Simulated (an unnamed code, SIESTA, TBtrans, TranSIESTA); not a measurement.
# Green-function transport: Ag chain with one bond drawn out by 0.5 Å

A study of how the conductance of Ag chain with one bond drawn out by 0.5 Å changes with the level of theory. The current runs along the third cell vector; the first and last atoms are layers of the leads.

Method: PBE, numerical atomic orbitals (DZP), PseudoDojo norm-conserving files converted to PSML; other levels are named step by step, in the first sound run; inputs show where later runs differ, in SIESTA 5.4.2, TranSIESTA 5.4.2, TBtrans 5.4.2 and the unnamed code.

### Step 1. The starting structure

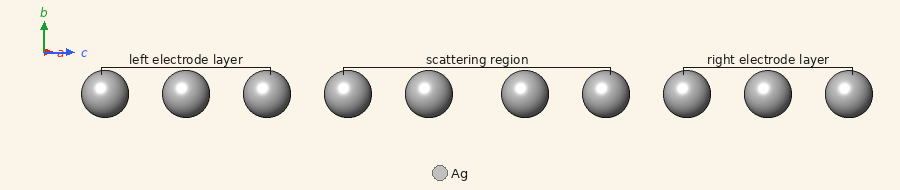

The cell as given, from the side, with the c axis across the page (silver light grey).

The cell holds 10 atoms: 10 Ag. Its edges and angles: a = 9.000 Å, b = 9.000 Å, c = 27.100 Å, α = 90.0°, β = 90.0°, γ = 90.0°. Regions: left electrode layer, 3 atoms (3 Ag); scattering region, 4 atoms (4 Ag); right electrode layer, 3 atoms (3 Ag). Vacuum lies along a and b. The structure's axis is c.

Coordinates:

```
Ag
1.0
     9.00000    0.00000    0.00000
     0.00000    9.00000    0.00000
     0.00000    0.00000   27.10000
Ag
10
Direct
  0.50000 0.50000 0.04908
  0.50000 0.50000 0.14723
  0.50000 0.50000 0.24539
  0.50000 0.50000 0.34354
  0.50000 0.50000 0.44170
  0.50000 0.50000 0.55830
  0.50000 0.50000 0.65646
  0.50000 0.50000 0.75461
  0.50000 0.50000 0.85277
  0.50000 0.50000 0.95092
```

### Step 2. One principal layer of the lead

The half-infinite leads enter through self-energies, which come from the Hamiltonian of one bulk principal layer. This run also gives the lead's Fermi level, to which the junction is matched.

ELEC.fdf

```
SystemLabel ELEC
NumberOfAtoms 3
NumberOfSpecies 1
%block ChemicalSpeciesLabel
  1 47 Ag
%endblock ChemicalSpeciesLabel
LatticeConstant 1.0 Ang
%block LatticeVectors
  9.000000 0.000000 0.000000
  0.000000 9.000000 0.000000
  0.000000 0.000000 7.980000
%endblock LatticeVectors
AtomicCoordinatesFormat Ang
%block AtomicCoordinatesAndAtomicSpecies
  4.500000 4.500000 1.330000 1
  4.500000 4.500000 3.990000 1
  4.500000 4.500000 6.650000 1
%endblock AtomicCoordinatesAndAtomicSpecies
XC.Functional GGA
XC.Authors PBE
PAO.BasisSize DZP
PAO.EnergyShift 0.01 Ry
PAO.SplitNorm 0.15
Mesh.Cutoff 300 Ry
ElectronicTemperature 300 K
Spin non-polarized
MaxSCFIterations 200
SCF.MustConverge true
SCF.DM.Tolerance 0.0001
SCF.H.Tolerance 0.001 eV
SCF.Mixer.Method Pulay
SCF.Mixer.Weight 0.1
SCF.Mixer.History 10
WriteMullikenPop 1
%block kgrid.MonkhorstPack
  1 0 0 0.0
  0 1 0 0.0
  0 0 38 0.0
%endblock kgrid.MonkhorstPack
Diag.ParallelOverK true
TS.HS.Save true
TS.DE.Save true
```

On the command line:

```console
> OMP_NUM_THREADS=1 mpirun -n 2 siesta ELEC.fdf > dzp.lead.out
```

Output:

```text
[set-up: chosen lines alone; mixer, timer, moment and ruler lines and repeats of a warning are left out throughout]
                           *  WELCOME TO SIESTA  *
reinit: Reading from file ELEC.fdf
reinit: System Label: ELEC
Semicore shell(s) with  8 electrons included in the valence for Ag
%block PAO.Basis                 # Define Basis set
# WARNING: This information might be incomplete!
Ag                    5                    # Species label, number of l-shells
 n=4   0   1                         # n, l, Nzeta
   2.481
   1.000
 n=5   0   2                         # n, l, Nzeta
   6.899      5.057
   1.000      1.000
 n=4   1   1                         # n, l, Nzeta
   2.799
   1.000
 n=5   1   1                         # n, l, Nzeta
   6.899
   1.000
 n=4   2   2                         # n, l, Nzeta
   4.369      2.859
   1.000      1.000
%endblock PAO.Basis
siesta: System type = chain
initatomlists: Number of atoms, orbitals, and projectors:      3    57    54
redata: Spin configuration                          = none
redata: Mesh Cutoff                                 =   300.0000 Ry
redata: Max. number of SCF Iter                     =      200
Total number of electrons:    57.000000
siesta: k-grid: Number of k-points = 20
Attempting to read DM from file... Failed...
InitMesh: MESH = 96 x 96 x 90 = 829440
InitMesh: Mesh cutoff (required, used) =   300.000   314.456 Ry
[...]
iscf     Eharris(eV)        E_KS(eV)     FreeEng(eV)     dDmax    Ef(eV) dHmax(eV)
   scf:    1   -12604.166376   -12630.587308   -12630.607920  1.592532 -2.130431 16.119128
   scf:    2   -12648.560382   -12640.744766   -12640.755525  0.779220 -3.217904  8.813787
   scf:    3   -12646.080215   -12643.832793   -12643.835399  0.339302 -3.734324  3.520562
   scf:    4   -12644.608542   -12644.356165   -12644.358676  0.166562 -4.059641  0.252267
   scf:    5   -12644.359200   -12644.357810   -12644.360325  0.007022 -4.098247  0.123864
   scf:    6   -12644.358644   -12644.358306   -12644.360826  0.005662 -4.130883  0.020474
   scf:    7   -12644.358333   -12644.358324   -12644.360843  0.001091 -4.134636  0.000817
mix: Pulay -- inversion failed, > SVD [rank/size] 4 / 6
   scf:    8   -12644.358324   -12644.358324   -12644.360843  0.000018 -4.134666  0.000463
SCF Convergence by DM+H criterion
max |DM_out - DM_in|         :     0.0000178930
max |H_out - H_in|      (eV) :     0.0004628690
SCF cycle converged after 8 iterations
[...]
siesta: E_KS(eV) =           -12644.3583
[...]
Max    0.000000    constrained
[...]
siesta: Final energy (eV):
siesta:  Band Struct. =   -1810.823449
siesta:       Kinetic =    4360.586715
siesta:       Hartree =    9395.988394
siesta:         Edftu =       0.000000
siesta:       Eso     =       0.000000
siesta:    Ext. field =       0.000000
siesta:         Exch. =   -1791.401991
siesta:         Corr. =    -100.484602
siesta:     Bulk bias =       0.000000
siesta:   Exch.-corr. =   -1891.886593
siesta:  Ion-electron =  -23379.978572
siesta:       Ion-ion =   -1129.068267
siesta:       Ekinion =       0.000000
siesta: D3 dispersion =       0.000000
siesta:         Total =  -12644.358324
siesta:         Fermi =      -4.134666
[...]
WARNING: BASIS_ENTHALPY and BASIS_HARRIS_ENTHALPY files are deprecated. They will be removed in future releases.
[...]
Mulliken Atomic Populations:
Atom #   charge [q] valence [e]  Species
     1    -0.000000   19.000000  Ag
     2     0.000000   19.000000  Ag
     3     0.000000   19.000000  Ag
--------------------
 Total    -0.000000
[...]
Job completed
Job completed
```

Wall time 4.1 s (2 MPI ranks of Arm Neoverse V2, shared host); peak memory 0.41 GiB.

Numbers from this step:

- free energy: -12644.3608 eV
- Fermi energy: -4.135 eV
- orbitals: 57
- largest coupling past the next principal layer: 0 eV

SIESTA lists orbital radii in bohr. The longest on the lead's atoms, 6.90 bohr, is 3.65 Å, so two such orbitals overlap up to 7.30 Å; the nearest atoms of layers two apart are 10.64 Å apart. The projectors of the pseudopotentials let the Hamiltonian reach a little farther than the overlap.

The open system couples each principal layer to its neighbours alone. The stored Hamiltonian has no element past the next layer.

### Step 3. The junction at zero bias, case PBE, DZP

This step: PBE, numerical atomic orbitals (DZP), PseudoDojo norm-conserving files converted to PSML; open system by non-equilibrium Green functions (TranSIESTA 5.4.2).

The scattering region is made self-consistent with the leads attached; the density comes from a contour in the complex plane, and the charge is free to flow in or out.

DEV.fdf

```
SystemLabel DEV
NumberOfAtoms 10
NumberOfSpecies 1
%block ChemicalSpeciesLabel
  1 47 Ag
%endblock ChemicalSpeciesLabel
LatticeConstant 1.0 Ang
%block LatticeVectors
  9.000000 0.000000 0.000000
  0.000000 9.000000 0.000000
  0.000000 0.000000 27.100000
%endblock LatticeVectors
AtomicCoordinatesFormat Ang
%block AtomicCoordinatesAndAtomicSpecies
  4.500000 4.500000 1.330000 1
  4.500000 4.500000 3.990000 1
  4.500000 4.500000 6.650000 1
  4.500000 4.500000 9.310000 1
  4.500000 4.500000 11.970000 1
  4.500000 4.500000 15.130000 1
  4.500000 4.500000 17.790000 1
  4.500000 4.500000 20.450000 1
  4.500000 4.500000 23.110000 1
  4.500000 4.500000 25.770000 1
%endblock AtomicCoordinatesAndAtomicSpecies
XC.Functional GGA
XC.Authors PBE
PAO.BasisSize DZP
PAO.EnergyShift 0.01 Ry
PAO.SplitNorm 0.15
Mesh.Cutoff 300 Ry
ElectronicTemperature 300 K
Spin non-polarized
MaxSCFIterations 200
SCF.MustConverge true
SCF.DM.Tolerance 0.002
SCF.H.Tolerance 0.03 eV
TS.SCF.DM.Tolerance 0.0001
TS.SCF.H.Tolerance 2.205e-04 Ry
SCF.Mixer.Method Pulay
SCF.Mixer.Weight 0.1
SCF.Mixer.History 10
WriteMullikenPop 1
%block kgrid.MonkhorstPack
  1 0 0 0.0
  0 1 0 0.0
  0 0 6 0.0
%endblock kgrid.MonkhorstPack
%block TS.Elecs
  Left
  Right
%endblock TS.Elecs
%block TS.Elec.Left
  HS ELEC.TSHS
  DM-init bulk
  chemical-potential Left
  semi-inf-direction -A3
  electrode-position 1
  bulk true
  Eta 0.0001 eV
  Out-of-core true
  tbt.Out-of-core false
%endblock TS.Elec.Left
%block TS.Elec.Right
  HS ELEC.TSHS
  DM-init bulk
  chemical-potential Right
  semi-inf-direction +A3
  electrode-position end -1
  bulk true
  Eta 0.0001 eV
  Out-of-core true
  tbt.Out-of-core false
%endblock TS.Elec.Right
%block TS.ChemPots
  Left
  Right
%endblock TS.ChemPots
%block TS.ChemPot.Left
  mu V/2
  contour.eq
    begin
      C-Left
      T-Left
    end
%endblock TS.ChemPot.Left
%block TS.Contour.C-Left
  part circle
  from -110.0 eV + V/2 to -10 kT + V/2
  points 40
  method g-legendre
%endblock TS.Contour.C-Left
%block TS.Contour.T-Left
  part tail
  from prev to inf
  points 10
  method g-fermi
%endblock TS.Contour.T-Left
%block TS.ChemPot.Right
  mu -V/2
  contour.eq
    begin
      C-Right
      T-Right
    end
%endblock TS.ChemPot.Right
%block TS.Contour.C-Right
  part circle
  from -110.0 eV - V/2 to -10 kT - V/2
  points 40
  method g-legendre
%endblock TS.Contour.C-Right
%block TS.Contour.T-Right
  part tail
  from prev to inf
  points 10
  method g-fermi
%endblock TS.Contour.T-Right
TS.Elecs.Neglect.Principal true
TS.Contours.Eq.Pole 2.5 eV
%block TS.Contours.nEq
  neq
%endblock TS.Contours.nEq
%block TS.Contour.nEq.neq
  part line
  from -|V|/2 - 5 kT to |V|/2 + 5 kT
  delta 0.02 eV
  method mid-rule
%endblock TS.Contour.nEq.neq
SaveElectrostaticPotential true
DM.UseSaveDM true
SolutionMethod transiesta
TS.Voltage 0 eV
TS.SCF.dQ.Converge false
TS.Contours.nEq.Eta 0.005 eV
```

On the command line:

```console
> OMP_NUM_THREADS=1 mpirun -n 2 siesta DEV.fdf > dzp.scf0.out
```

Output:

```text
[set-up: chosen lines alone; mixer, timer, moment and ruler lines and repeats of a warning are left out throughout]
                           *  WELCOME TO SIESTA  *
reinit: Reading from file DEV.fdf
reinit: System Label: DEV
Semicore shell(s) with  8 electrons included in the valence for Ag
# WARNING: This information might be incomplete!
siesta: System type = chain
initatomlists: Number of atoms, orbitals, and projectors:     10   190   180
redata: Spin configuration                          = none
redata: Mesh Cutoff                                 =   300.0000 Ry
redata: Max. number of SCF Iter                     =      200
Total number of electrons:   190.000000
siesta: k-grid: Number of k-points = 4
ts: Voltage                                         =    0.0000 Volts
ts: Electronic temperature                          =  300.000000 K
ts: Solution method                                 =    BTD
ts:           >> Electrodes <<
ts: >> Left
ts:   Semi-infinite direction for electrode         = negative wrt. E3
ts:   Chemical shift                                =    0.000000 eV
ts:   Electronic temperature                        =  300.000000 K
ts:   Bulk H, S in electrode region                 =    T
ts: >> Right
ts:   Semi-infinite direction for electrode         = positive wrt. E3
ts:   Chemical shift                                =    0.000000 eV
ts:   Electronic temperature                        =  300.000000 K
ts:   Bulk H, S in electrode region                 =    T
ts:            >> Residual contour <<
ts:    Number of poles                              =   16
ts:          >> Equilibrium contour <<
 Left principal cell is perfect!
 Right principal cell is perfect!
Attempting to read DM, EDM from TSDE file... Failed...
Attempting to read DM from file... Failed...
transiesta: Initialization run using siesta
InitMesh: MESH = 96 x 96 x 288 = 2654208
InitMesh: Mesh cutoff (required, used) =   300.000   312.139 Ry
[...]
iscf     Eharris(eV)        E_KS(eV)     FreeEng(eV)     dDmax    Ef(eV) dHmax(eV)
   scf:    1   -42014.265375   -42101.441235   -42101.518159  1.601611 -2.157418 18.403769
   scf:    2   -42144.337720   -42131.250695   -42131.298826  1.124573 -2.893289 19.974562
   scf:    3   -42144.093564   -42138.579193   -42138.586681  0.207702 -3.283864 11.050078
   scf:    4   -42151.210015   -42146.127424   -42146.136284  0.366609 -3.902386  3.167061
   scf:    5   -42147.770527   -42147.036308   -42147.045609  0.078415 -4.054095  1.730750
   scf:    6   -42147.527099   -42147.386609   -42147.396306  0.086573 -4.183544  0.211975
   scf:    7   -42147.381219   -42147.386810   -42147.396432  0.013741 -4.168850  0.303352
   scf:    8   -42147.388243   -42147.387711   -42147.397377  0.003620 -4.184044  0.187758
   scf:    9   -42147.388951   -42147.389100   -42147.398887  0.008477 -4.226162  0.106004
   scf:   10   -42147.389425   -42147.389319   -42147.399085  0.002024 -4.224422  0.040834
   scf:   11   -42147.389503   -42147.389495   -42147.399241  0.003070 -4.227361  0.008201
   scf:   12   -42147.389496   -42147.389497   -42147.399246  0.000540 -4.227602  0.005126
SCF Convergence by DM+H criterion
max |DM_out - DM_in|         :     0.0005398541
max |H_out - H_in|      (eV) :     0.0051258086
SCF cycle converged after 12 iterations
[...]
*  WELCOME TO TRANSIESTA  *
[...]
transiesta: Initializing bulk DM in electrodes.
[...]
transiesta: Charge distribution, target =    190.00000
Total charge                  [Q]  :    189.97688
Device                        [D]  :     75.65852
Left                          [E1] :    56.64804
Left                 / device [C1] :     0.33516
Right                         [E2] :    56.64804
Right                / device [C2] :     0.33516
Other                         [O]  :      0.35196
Excess charge                [dQ]  : -2.31165E-02
ts-q:         D        E1        C1        E2        C2         dQ
ts-q:    75.673    56.648     0.342    56.648     0.342  0.462E-02
[...]
iscf     Eharris(eV)        E_KS(eV)     FreeEng(eV)     dDmax    Ef(eV) dHmax(eV)
ts-scf:    1   -50542.176449   -50541.830668   -50541.830668  0.018215 -4.227602  0.086366
ts-q:    75.659    56.648     0.340    56.648     0.340 -0.127E-01
ts-scf:    2   -50541.613337   -50541.723158   -50541.723158  0.004768 -4.227602  0.027893
ts-q:    75.660    56.648     0.340    56.648     0.340 -0.121E-01
ts-scf:    3   -50541.719868   -50541.721480   -50541.721480  0.000501 -4.227602  0.024602
ts-q:    75.659    56.648     0.340    56.648     0.340 -0.133E-01
ts-scf:    4   -50541.687751   -50541.704696   -50541.704696  0.001370 -4.227602  0.018104
ts-q:    75.659    56.648     0.340    56.648     0.340 -0.123E-01
ts-scf:    5   -50541.732128   -50541.718366   -50541.718366  0.001772 -4.227602  0.004896
ts-q:    75.658    56.648     0.341    56.648     0.341 -0.122E-01
ts-scf:    6   -50541.731594   -50541.724978   -50541.724978  0.000679 -4.227602  0.001340
ts-q:    75.659    56.648     0.341    56.648     0.341 -0.121E-01
ts-scf:    7   -50541.725032   -50541.725000   -50541.725000  0.000171 -4.227602  0.001358
ts-q:    75.658    56.648     0.341    56.648     0.341 -0.125E-01
ts-scf:    8   -50541.720065   -50541.722552   -50541.722552  0.000098 -4.227602  0.000935
SCF Convergence by DM+H criterion
max |DM_out - DM_in|         :     0.0000984694
max |H_out - H_in|      (eV) :     0.0009353231
     Q(TS) - Q(dev)          :    -0.0124771178
SCF cycle converged after 8 iterations
[...]
siesta: E_KS(eV) =           -42147.4840
[...]
Max    0.299803    constrained
[...]
Max    0.299803    constrained
[...]
transiesta: Charge distribution, target =    190.00000
Total charge                  [Q]  :    189.98752
Device                        [D]  :     75.65835
Left                          [E1] :    56.64804
Left                 / device [C1] :     0.34057
Right                         [E2] :    56.64804
Right                / device [C2] :     0.34057
Other                         [O]  :      0.35196
Excess charge                [dQ]  : -1.24771E-02
[...]
siesta: Final energy (eV):
siesta:  Band Struct. =   -6049.273847
siesta:       Kinetic =   14537.972752
siesta:       Hartree =   31102.741312
siesta:         Edftu =       0.000000
siesta:       Eso     =       0.000000
siesta:    Ext. field =       0.000000
siesta:         Exch. =   -5971.383317
siesta:         Corr. =    -334.778758
siesta:     Bulk bias =       0.000000
siesta:   Exch.-corr. =   -6306.162075
siesta:  Ion-electron =  -77514.940543
siesta:       Ion-ion =   -3967.095473
siesta:       Ekinion =       0.000000
siesta: D3 dispersion =       0.000000
siesta:         Total =  -42147.484028
ts:         E-dN  =       0.000000
ts:     Band Stru =   -2417.321321
ts:       Kinetic =    5818.108569
ts:      Ion-elec =  -77189.314884
ts:         Total =  -50541.722552
siesta:         Fermi =      -4.227602
siesta: Atomic forces (eV/Ang):
siesta:      1    0.000000    0.000000    0.005263
siesta:      2    0.000000    0.000000    0.021901
siesta:      3    0.000000    0.000000   -0.021348
siesta:      4    0.000000    0.000000    0.070826
siesta:      5    0.000000   -0.000000    0.299803
siesta:      6    0.000000    0.000000   -0.299803
siesta:      7    0.000000   -0.000000   -0.070826
siesta:      8    0.000000    0.000000    0.021348
siesta:      9    0.000000    0.000000   -0.021901
siesta:     10    0.000000   -0.000000   -0.005263
siesta: ----------------------------------------
siesta:    Tot    0.000000    0.000000   -0.000000
[...]
WARNING: BASIS_ENTHALPY and BASIS_HARRIS_ENTHALPY files are deprecated. They will be removed in future releases.
[...]
Mulliken Atomic Populations:
Atom #   charge [q] valence [e]  Species
     1    -0.000000   19.000000  Ag
     2    -0.000054   19.000054  Ag
     3     0.005750   18.994250  Ag
     4    -0.026416   19.026416  Ag
     5     0.026959   18.973041  Ag
     6     0.026959   18.973041  Ag
     7    -0.026416   19.026416  Ag
     8     0.005750   18.994250  Ag
     9    -0.000054   19.000054  Ag
    10     0.000000   19.000000  Ag
--------------------
 Total     0.012477
[...]
dhscf: Vacuum level (max, mean) =    0.052826    0.022728 eV
[...]
Job completed
Job completed
```

Elapsed: 23 s, on 2 MPI ranks; peak memory 0.67 GiB.

This step gave:

```
orbitals                         : 190
excess charge of the open region : -0.0125 e
```

The open region is not held to a fixed charge; it ends 0.013 electron under neutrality, which is small.

(Continued in part 2 of 4.)

[Logs are printed without paths, hosts, clocks, repeated set-up lines and the standing remarks that a program may print on its own settings, such as how far it seeks lower states.]

[Hosts, paths, dates, database ids (printed as entryN), source tags and the programs' standing remarks are cut or masked in the printed files.]

[The hand estimate by Mott's formula is printed only where it lies within 25 % of the full integral.]
